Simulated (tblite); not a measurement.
# Run report: C5H10OPSi (charge −1), saddle-point search

- system: C5H10OPSi, charge −1
- method: GFN2-xTB saddle search (eigenvector following) and harmonic vibrations, gas phase (tblite 0.8.0)

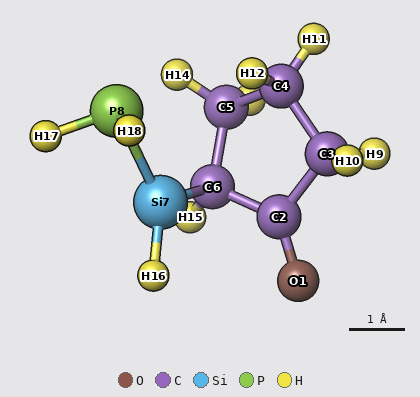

**Figure 1.** The structure as given in the input (ball-and-stick view, seen at a tilt; atoms are numbered from 1 in the order of the input). Bond lengths as drawn: C–C 1.47 to 1.53 Å, C–H 1.09 to 1.10 Å, C–O 1.23 Å, C–Si 1.91 Å, H–P 1.40 Å, H–Si 1.44 Å and P–Si 2.15 Å.

Input
```
{"job": {"xc": "GFN2-xTB", "basis": "xTB", "kind": "saddle"}, "charge": -1, "multiplicity": 1}
O     -0.821358    -2.322149    -1.233842
C     -0.700043    -1.341777    -0.493627
C     -1.747665    -0.234662    -0.371528
C     -1.174804     0.746026     0.643803
C     -0.214602    -0.093925     1.491232
C      0.338453    -1.105157     0.513926
Si     1.486277    -0.302188    -0.779273
P      2.063194     1.761284    -0.553961
H     -2.662505    -0.705394     0.009049
H     -1.986557     0.219142    -1.334299
H     -1.951266     1.227593     1.245417
H     -0.603115     1.523430     0.129693
H     -0.757976    -0.605078     2.296152
H      0.567804     0.524635     1.939515
H      0.766327    -2.002591     0.951117
H      1.918545    -1.108734    -1.889521
H      3.445610     1.601744    -0.686910
H      2.033681     2.217802    -1.876942
```

The first line tells a small driver script what to run in tblite; the rest is the geometry in Å.

Run on 1 CPU thread, shared host.

Command:
```bash
OMP_NUM_THREADS=1 python <driver script> task.json out
```

What the program printed
```
step      E/eV     max force
  0    -660.45490   0.2692
  1    -660.45210   0.0110
  2    -660.45211   0.0059
  3    -660.45211   0.0000
lowest wavenumbers (cm-1): -666.1 67.0 98.5 131.9 156.8 185.0
```

Trajectory as extended XYZ (Å, eV, eV/Å), 4 frames, from step=0 to step=3
```
18
Properties=species:S:1:pos:R:3:forces:R:3 step=0 energy=-660.45490
O    -0.8214   -2.3221   -1.2338    0.0040  -0.0040  -0.0200
C    -0.7000   -1.3418   -0.4936   -0.0080  -0.0150  -0.0060
C    -1.7477   -0.2347   -0.3715    0.0050  -0.0030  -0.0030
C    -1.1748    0.7460    0.6438   -0.0060  -0.0060  -0.0090
C    -0.2146   -0.0939    1.4912   -0.0070   0.0020  -0.0030
C     0.3385   -1.1052    0.5139   -0.0740   0.0200  -0.0490
Si    1.4863   -0.3022   -0.7793    0.2180  -0.0670   0.1430
P     2.0632    1.7613   -0.5540   -0.0460   0.0110  -0.0330
H    -2.6625   -0.7054    0.0090    0.0060   0.0110  -0.0080
H    -1.9866    0.2191   -1.3343    0.0080  -0.0040   0.0040
H    -1.9513    1.2276    1.2454    0.0260   0.0110   0.0090
H    -0.6031    1.5234    0.1297   -0.0050  -0.0060   0.0140
H    -0.7580   -0.6051    2.2962   -0.0030   0.0090   0.0170
H     0.5678    0.5246    1.9395    0.0050   0.0060  -0.0040
H     0.7663   -2.0026    0.9511   -0.0040   0.0060   0.0120
H     1.9185   -1.1087   -1.8895   -0.0850   0.0280  -0.0670
H     3.4456    1.6017   -0.6869   -0.0200   0.0170  -0.0030
H     2.0337    2.2178   -1.8769   -0.0130  -0.0150   0.0070
18
Properties=species:S:1:pos:R:3:forces:R:3 step=1 energy=-660.45210
O    -0.8260   -2.3242   -1.2362    0.0000  -0.0010  -0.0010
C    -0.6995   -1.3419   -0.4993    0.0000   0.0000   0.0000
C    -1.7429   -0.2307   -0.3756   -0.0020   0.0000   0.0000
C    -1.1682    0.7474    0.6412    0.0000  -0.0010   0.0010
C    -0.2053   -0.0911    1.4866    0.0000  -0.0010   0.0030
C     0.3396   -1.1100    0.5123   -0.0020  -0.0010   0.0020
Si    1.4675   -0.3094   -0.7964    0.0040  -0.0070  -0.0050
P     2.0426    1.7502   -0.5367    0.0090   0.0040  -0.0050
H    -2.6614   -0.6965    0.0011    0.0000   0.0010   0.0000
H    -1.9756    0.2250   -1.3385    0.0000   0.0000   0.0010
H    -1.9400    1.2301    1.2476    0.0010   0.0000   0.0000
H    -0.5979    1.5257    0.1279    0.0000   0.0000   0.0000
H    -0.7426   -0.5919    2.3026    0.0020   0.0020  -0.0020
H     0.5832    0.5301    1.9221   -0.0020  -0.0020  -0.0010
H     0.7610   -2.0083    0.9555   -0.0010   0.0000   0.0000
H     1.9336   -1.1250   -1.8865   -0.0010   0.0020   0.0050
H     3.4283    1.6209   -0.6673   -0.0080   0.0020   0.0000
H     2.0035    2.1998   -1.8603    0.0010   0.0020   0.0030
18
Properties=species:S:1:pos:R:3:forces:R:3 step=2 energy=-660.45211
O    -0.8268   -2.3236   -1.2368    0.0000   0.0000   0.0000
C    -0.6996   -1.3414   -0.4997    0.0000   0.0000   0.0000
C    -1.7421   -0.2294   -0.3761    0.0000   0.0000   0.0000
C    -1.1674    0.7475    0.6418    0.0000   0.0000   0.0000
C    -0.2059   -0.0924    1.4874    0.0000   0.0000   0.0000
C     0.3392   -1.1107    0.5126    0.0000   0.0000   0.0000
Si    1.4689   -0.3102   -0.7948    0.0010  -0.0030  -0.0050
P     2.0418    1.7506   -0.5384    0.0010   0.0010   0.0000
H    -2.6614   -0.6946   -0.0004    0.0000   0.0000   0.0000
H    -1.9737    0.2272   -1.3388    0.0000   0.0000   0.0000
H    -1.9391    1.2306    1.2479    0.0000   0.0000   0.0000
H    -0.5959    1.5256    0.1294    0.0000   0.0000   0.0000
H    -0.7444   -0.5935    2.3022    0.0000   0.0000   0.0000
H     0.5825    0.5277    1.9243    0.0000   0.0000   0.0000
H     0.7598   -2.0095    0.9553    0.0000   0.0000   0.0000
H     1.9392   -1.1284   -1.8811   -0.0010   0.0020   0.0030
H     3.4266    1.6224   -0.6735    0.0000   0.0000   0.0000
H     1.9984    2.2023   -1.8613    0.0000  -0.0010   0.0000
18
Properties=species:S:1:pos:R:3:forces:R:3 step=3 energy=-660.45211
O    -0.8267   -2.3238   -1.2366    0.0000   0.0000   0.0000
C    -0.6995   -1.3415   -0.4996    0.0000   0.0000   0.0000
C    -1.7422   -0.2297   -0.3760    0.0000   0.0000   0.0000
C    -1.1675    0.7475    0.6416    0.0000   0.0000   0.0000
C    -0.2059   -0.0922    1.4873    0.0000   0.0000   0.0000
C     0.3392   -1.1106    0.5126    0.0000   0.0000   0.0000
Si    1.4688   -0.3102   -0.7950    0.0000   0.0000   0.0000
P     2.0425    1.7504   -0.5377    0.0000   0.0000   0.0000
H    -2.6613   -0.6948   -0.0003    0.0000   0.0000   0.0000
H    -1.9739    0.2268   -1.3389    0.0000   0.0000   0.0000
H    -1.9392    1.2307    1.2476    0.0000   0.0000   0.0000
H    -0.5961    1.5256    0.1291    0.0000   0.0000   0.0000
H    -0.7444   -0.5933    2.3022    0.0000   0.0000   0.0000
H     0.5824    0.5280    1.9241    0.0000   0.0000   0.0000
H     0.7599   -2.0093    0.9555    0.0000   0.0000   0.0000
H     1.9383   -1.1277   -1.8819    0.0000   0.0000   0.0000
H     3.4271    1.6218   -0.6737    0.0000   0.0000   0.0000
H     1.9984    2.2026   -1.8604    0.0000   0.0000   0.0000
```

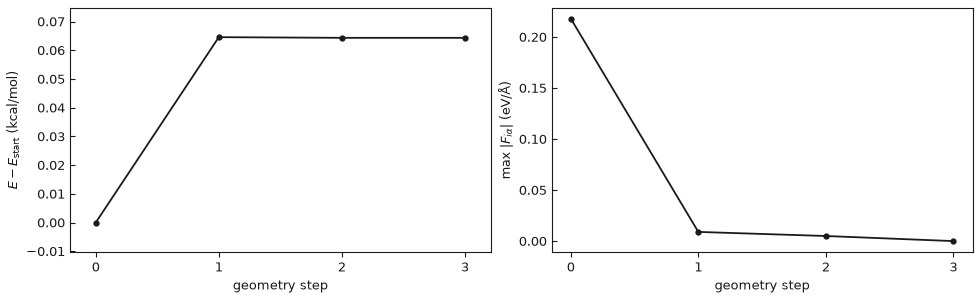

**Figure 2.** Progress of the saddle-point search, step by step (steps are counted from 0).

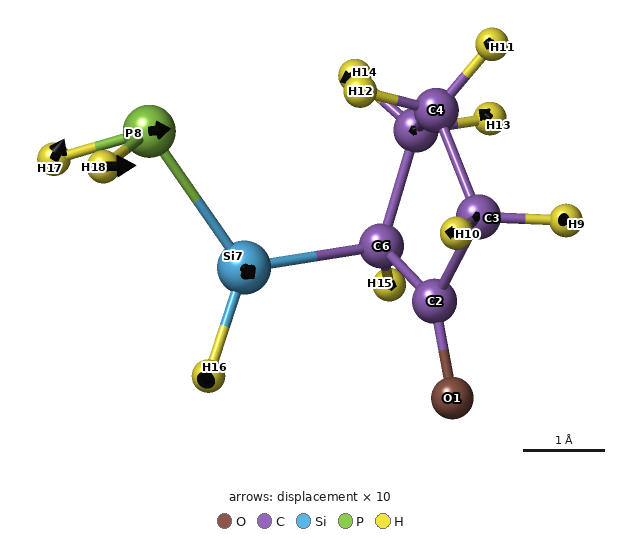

**Figure 3.** The starting structure with the displacements as black arrows, magnified 10 times (ball-and-stick view, seen at a tilt). The two geometries are laid on each other by the best rigid fit. After 3 geometry steps the energy has risen by 0.06 kcal/mol. Largest force component: 0.22 eV/Å at the start, under 0.0001 eV/Å at the end. The atom that moves furthest after the best rigid fit is H18 (0.042 Å). By element the largest moves are H 0.042 Å, P 0.029 Å, Si 0.025 Å, C 0.010 Å, O 0.006 Å. (Atoms are counted from 1 in the order of the input.)

Summary

| quantity | value |
| --- | --- |
| outcome | converged |
| total energy | −660.4521 eV |
| point group | C1 |
| wall time | 4.4 s |
| peak memory | 0.2 GiB |

Hardware: one thread of Arm Neoverse V1. The machine was shared with other jobs.
